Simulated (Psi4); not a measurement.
Run report: SnCl2F2, single-point calculation

The run: single-point calculation of SnCl2F2, SMILES [F][Sn]([F])([Cl])[Cl]. Method and program: PBE0/def2-SVP, RKS, core potentials def2 (Psi4 1.11).

The geometry comes from this level: PBE0-D4/def2-TZVP.

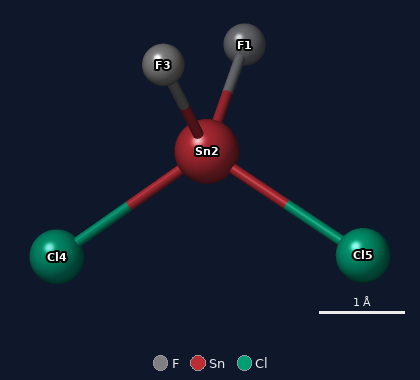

The structure (ball-and-stick view, seen at a tilt; atoms are numbered from 1 in the order of the input). Sticks mark near contacts.

### Input (cl2f2sn.py)
```python
import psi4

psi4.set_memory('1600 MB')
psi4.set_num_threads(1)
psi4.core.set_output_file('psi4.out', False)

molecule = psi4.geometry("""
0 1
F     -0.136000    -0.318500     1.871500
Sn     0.031600    -0.036600     0.013600
F      1.509000    -1.080200    -0.523100
Cl    -1.837700    -0.793000    -1.030000
Cl     0.483000     2.154700    -0.373400
symmetry c1
""")

psi4.set_options({
    'basis': 'def2-SVP',
    'reference': 'rks',
    'scf_type': 'df',
    'damping_percentage': 30,
})

result, w = psi4.energy("pbe0", molecule=molecule, return_wfn=True)
print(f'total energy {result:.8f} hartree = {result * 27.211386:.5f} eV')
for k, v in sorted(psi4.core.scalar_variables().items()):
    print(f'{k:45s} {v:18.10f}')
```

Launched with:
```bash
python cl2f2sn.py
```

### Log
```
=> Loading Basis Set <=

    Name: DEF2-SVP
    Role: ORBITAL
    Keyword: BASIS

    !!!  WARNING: ECP capability is in beta. Please check occupations closely.  !!!

         ---------------------------------------------------------
                                   SCF
                              RKS Reference
                        1 Threads,   1525 MiB Core
         ---------------------------------------------------------

  ==> Geometry <==

    Molecular point group: c1
    Full point group: C1

    Geometry (in Angstrom), charge = 0, multiplicity = 1:

       Center              X                  Y                   Z               Mass
    ------------   -----------------  -----------------  -----------------  -----------------
         F           -0.059196804591    -0.391603229813     1.967301816876    18.998403162730
         SN           0.108403195409    -0.109703229813     0.109401816876   119.902201630000
         F            1.585803195409    -1.153303229813    -0.427298183124    18.998403162730
         CL          -1.760896804591    -0.866103229813    -0.934198183124    34.968852682000
         CL           0.559803195409     2.081596770187    -0.277598183124    34.968852682000

  Running in c1 symmetry.

  Rotational constants: A =      0.07203  B =      0.04968  C =      0.04194 [cm^-1]
  Rotational constants: A =   2159.35184  B =   1489.43231  C =   1257.22390 [MHz]
  Nuclear repulsion =  435.160608896010217

  Charge       = 0
  Multiplicity = 1
  Electrons    = 74
  Nalpha       = 37
  Nbeta        = 37

  ==> Algorithm <==

  SCF Algorithm Type is DF.
  DIIS enabled.
  MOM disabled.
  Fractional occupation disabled.
  Guess Type is SAD.
  Energy threshold   = 1.00e-06
  Density threshold  = 1.00e-06
  Integral threshold = 1.00e-12

  ==> Primary Basis <==

  Basis Set: DEF2-SVP
    Blend: DEF2-SVP
    Number of shells: 38
    Number of basis functions: 90
    Number of Cartesian functions: 96
    Spherical Harmonics?: true
    Max angular momentum: 2

  Core potential: DEF2-SVP
    Number of shells: 4
    Number of ECP primitives: 18
    Number of ECP core electrons: 28
    Max angular momentum: 3

  ==> DFT Potential <==

   => LibXC <=

    Version 7.1.2

   => Composite Functional: PBE0 <=

    PBE0 Hyb-GGA Exchange-Correlation Functional

    Deriv               =              1
    GGA                 =           TRUE
    Meta                =          FALSE

    Exchange Hybrid     =           TRUE
    MP2 Hybrid          =          FALSE

   => Exchange Functionals <=

    0.7500   Perdew, Burke & Ernzerhof

   => Exact (HF) Exchange <=

    0.2500               HF

   => Correlation Functionals <=

    1.0000   Perdew, Burke & Ernzerhof

   => LibXC Density Thresholds  <==

    XC_HYB_GGA_XC_PBEH:  1.00E-15

   => Molecular Quadrature <=

    Radial Scheme          =       TREUTLER
    Pruning Scheme         =           NONE
    Nuclear Scheme         =       TREUTLER

    Blocking Scheme        =         OCTREE
    BS radius alpha        =              1
    Pruning alpha          =              1
    Radial Points          =             75
    Spherical Points       =            302
    Total Points           =         106930
    Total Blocks           =            886
    Max Points             =            256
    Max Functions          =             86
    Weights Tolerance      =       1.00E-15

   => Loading Basis Set <=

    Name: (DEF2-SVP AUX)
    Role: JKFIT
    Keyword: DF_BASIS_SCF

  ==> Integral Setup <==

  DFHelper Memory: AOs need 0.040 GiB; user supplied 0.933 GiB.
  SCF_SUBTYPE=INCORE selected. In-core MEM_DF algorithm will be used.
  Using in-core AOs.

  ==> MemDFJK: Density-Fitted J/K Matrices <==

    J tasked:                   Yes
    K tasked:                   Yes
    wK tasked:                   No
    Memory [MiB]:               954
    Algorithm:                 Core
    Schwarz Cutoff:           1E-12
    Mask sparsity (%):       7.3086
    Fitting Condition:        1E-10

   => Auxiliary Basis Set <=

  Basis Set: (DEF2-SVP AUX)
    Blend: DEF2-UNIVERSAL-JKFIT
    Number of shells: 172
    Number of basis functions: 628
    Number of Cartesian functions: 805
    Spherical Harmonics?: true
    Max angular momentum: 5

  Cached 100.0% of DFT collocation blocks in 0.185 [GiB].

  Minimum eigenvalue in the overlap matrix is 2.6999072866E-02.
  Reciprocal condition number of the overlap matrix is 7.9775865773E-03.
    Using symmetric orthogonalization.

  ==> Pre-Iterations <==

  SCF Guess: Superposition of Atomic Densities via on-the-fly atomic UHF (no occupation information).

   -------------------------
    Irrep   Nso     Nmo
   -------------------------
     A         90      90
   -------------------------
    Total      90      90
   -------------------------

  ==> Iterations <==

                           Total Energy        Delta E     RMS |[F,P]|

   @DF-RKS iter SAD: -1332.00802276888362   -1.33201e+03   0.00000e+00
   @DF-RKS iter   1: -1333.44775204765006   -1.43973e+00   6.68939e-03 DIIS/ADIIS
   @DF-RKS iter   2: -1333.24656095733985    2.01191e-01   1.09530e-02 DIIS/ADIIS/DAMP=30%
   @DF-RKS iter   3: -1332.88627020760509    3.60291e-01   1.11663e-03 DIIS/ADIIS/DAMP=30%
   @DF-RKS iter   4: -1333.25016937191367   -3.63899e-01   1.74361e-03 DIIS/ADIIS/DAMP=30%
   @DF-RKS iter   5: -1333.46976554001617   -2.19596e-01   9.69647e-04 DIIS/ADIIS/DAMP=30%
   @DF-RKS iter   6: -1333.52906181786147   -5.92963e-02   7.17466e-04 DIIS/ADIIS/DAMP=30%
   @DF-RKS iter   7: -1333.52909154580993   -2.97279e-05   3.76646e-04 DIIS/ADIIS/DAMP=30%
   @DF-RKS iter   8: -1333.55160214895159   -2.25106e-02   1.83859e-04 DIIS/ADIIS/DAMP=30%
   @DF-RKS iter   9: -1333.57020758665135   -1.86054e-02   1.44766e-04 DIIS/ADIIS/DAMP=30%
   @DF-RKS iter  10: -1333.57180552449131   -1.59794e-03   7.63522e-05 DIIS/DAMP=30%
   @DF-RKS iter  11: -1333.57385246108652   -2.04694e-03   2.33294e-05 DIIS/DAMP=30%
   @DF-RKS iter  12: -1333.57650519458025   -2.65273e-03   1.50310e-05 DIIS/DAMP=30%
   @DF-RKS iter  13: -1333.57678325017059   -2.78056e-04   8.41391e-06 DIIS/DAMP=30%
   @DF-RKS iter  14: -1333.57704301788772   -2.59768e-04   3.82835e-06 DIIS/DAMP=30%
   @DF-RKS iter  15: -1333.57706719749899   -2.41796e-05   1.85403e-06 DIIS/DAMP=30%
   @DF-RKS iter  16: -1333.57742136792604   -3.54170e-04   5.58884e-07 DIIS/DAMP=30%
   @DF-RKS iter  17: -1333.57735667328689    6.46946e-05   3.25041e-07 DIIS/DAMP=30%
   @DF-RKS iter  18: -1333.57741106181447   -5.43885e-05   5.74926e-07 DIIS/DAMP=30%
   @DF-RKS iter  19: -1333.57738663435020    2.44275e-05   2.50908e-07 DIIS/DAMP=30%
   @DF-RKS iter  20: -1333.57739243622586   -5.80188e-06   1.36832e-07 DIIS/DAMP=30%
   @DF-RKS iter  21: -1333.57740144690888   -9.01068e-06   1.08827e-07 DIIS/DAMP=30%
   @DF-RKS iter  22: -1333.57739978209770    1.66481e-06   6.77936e-08 DIIS/DAMP=30%
   @DF-RKS iter  23: -1333.57740053265024   -7.50553e-07   3.44432e-08 DIIS/DAMP=30%
  Energy and wave function converged.

  ==> Post-Iterations <==

   Electrons on quadrature grid:
      Ntotal   =   73.9998167115 ; deviation = -1.833e-04

    Orbital Energies [Eh]
    ---------------------

    Doubly Occupied:

       1A   -101.719795     2A   -101.719764     3A    -24.770136
       4A    -24.770107     5A     -9.571173     6A     -9.571157
       7A     -7.311141     8A     -7.311132     9A     -7.303210
      10A     -7.303200    11A     -7.303199    12A     -7.303194
      13A     -5.252127    14A     -3.587286    15A     -3.586069
      16A     -3.585436    17A     -1.221564    18A     -1.208562
      19A     -1.158606    20A     -1.150201    21A     -1.149704
      22A     -1.128757    23A     -1.099694    24A     -0.880057
      25A     -0.864875    26A     -0.575941    27A     -0.476820
      28A     -0.469757    29A     -0.467424    30A     -0.432968
      31A     -0.429539    32A     -0.427746    33A     -0.412541
      34A     -0.382597    35A     -0.380326    36A     -0.374155
      37A     -0.370608

    Virtual:

      38A     -0.115842    39A      0.005114    40A      0.016440
      41A      0.034975    42A      0.122696    43A      0.185814
      44A      0.229919    45A      0.238804    46A      0.314782
      47A      0.336175    48A      0.421169    49A      0.455432
      50A      0.496489    51A      0.573846    52A      0.615407
      53A      0.737473    54A      0.745123    55A      0.747222
      56A      0.750900    57A      0.753247    58A      0.788002
      59A      0.789589    60A      0.795302    61A      0.843670
      62A      0.872828    63A      0.913191    64A      0.932640
      65A      0.942044    66A      1.020992    67A      1.188491
      68A      1.194806    69A      1.210370    70A      1.253330
      71A      1.276045    72A      1.280173    73A      1.367234
      74A      1.390810    75A      1.677958    76A      1.706528
      77A      3.053037    78A      3.074606    79A      3.076931
      80A      3.080070    81A      3.085369    82A      3.110783
      83A      3.114630    84A      3.145736    85A      3.204899
      86A      3.212683    87A     15.148290    88A     15.205611
      89A     15.212094    90A     51.864601

    Final Occupation by Irrep:
              A
    DOCC [    37 ]
    NA   [    37 ]
    NB   [    37 ]

  @DF-RKS Final Energy: -1333.57740053265024

   => Energetics <=

    Nuclear Repulsion Energy =            435.1606088960102170
    One-Electron Energy =               -2792.5359841299123218
    Two-Electron Energy =                1095.8519984149306765
    DFT Exchange-Correlation Energy =     -72.0540237136788022
    Empirical Dispersion Energy =           0.0000000000000000
    VV10 Nonlocal Energy =                  0.0000000000000000
    Total Energy =                      -1333.5774005326502447

Computation Completed

Properties will be evaluated at   0.000000,   0.000000,   0.000000 [a0]

Properties computed using the SCF density matrix

 Multipole Moments:

 ------------------------------------------------------------------------------------
     Multipole            Electronic (a.u.)      Nuclear  (a.u.)        Total (a.u.)
 ------------------------------------------------------------------------------------

 L = 1.  Multiply by 2.5417464519 to convert [e a0] to [Debye]
 Dipole X            :          7.7906385           -8.1149820           -0.3243435
 Dipole Y            :         -7.8840290            8.2122981            0.3282690
 Dipole Z            :          7.8625335           -8.1894410           -0.3269075
 Magnitude           :                                                    0.5655332

 ------------------------------------------------------------------------------------

	total time  =          5 seconds =       0.08 minutes
```

### Standard output
```
total energy -1333.57740053 hartree = -36288.48941 eV
CURRENT ENERGY                                  -1333.5774005327
CURRENT REFERENCE ENERGY                        -1333.5774005327
DD SOLVATION ENERGY                                 0.0000000000
DFT FUNCTIONAL TOTAL ENERGY                     -1333.5774005327
DFT TOTAL ENERGY                                -1333.5774005327
DFT VV10 ENERGY                                     0.0000000000
DFT XC ENERGY                                     -72.0540237137
GRID ELECTRONS ALPHA                               36.9999083557
GRID ELECTRONS BETA                                36.9999083557
GRID ELECTRONS TOTAL                               73.9998167115
NUCLEAR REPULSION ENERGY                          435.1606088960
ONE-ELECTRON ENERGY                             -2792.5359841299
PCM POLARIZATION ENERGY                             0.0000000000
PE ENERGY                                           0.0000000000
SCF ITERATION ENERGY                            -1333.5774005327
SCF ITERATIONS                                     23.0000000000
SCF TOTAL ENERGY                                -1333.5774005327
TWO-ELECTRON ENERGY                              1095.8519984149
XC GRID RADIAL POINTS                              75.0000000000
XC GRID SPHERICAL POINTS                          302.0000000000
XC GRID TOTAL POINTS                           106930.0000000000
```

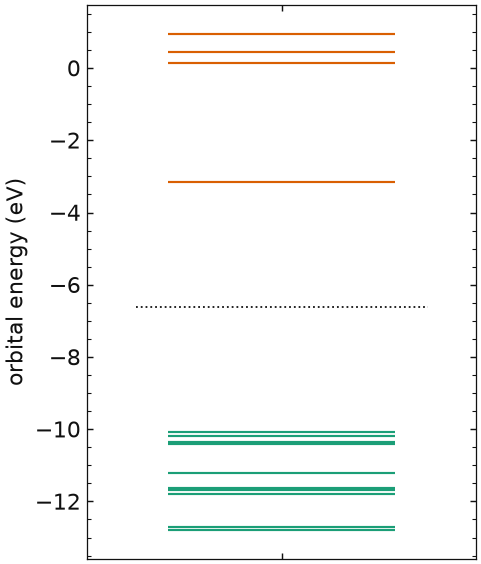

Orbital energies near the frontier; the dotted line parts filled from empty levels, and levels within 0.02 eV of each other stand side by side. Highest filled −10.08 eV, lowest empty −3.15 eV, 6.93 eV apart.

### Key numbers

| quantity | value |
| --- | --- |
| outcome | converged |
| total energy | −1333.577401 hartree |
| basis functions | 90 |
| HOMO | −10.08 eV |
| LUMO | −3.15 eV |
| dipole moment | 1.44 D |
| hardware | 1 thread of Intel Xeon (Granite Rapids), 16 GiB of memory available, shared host |
| wall time | 5.7 s |
| peak memory | 0.44 GiB |
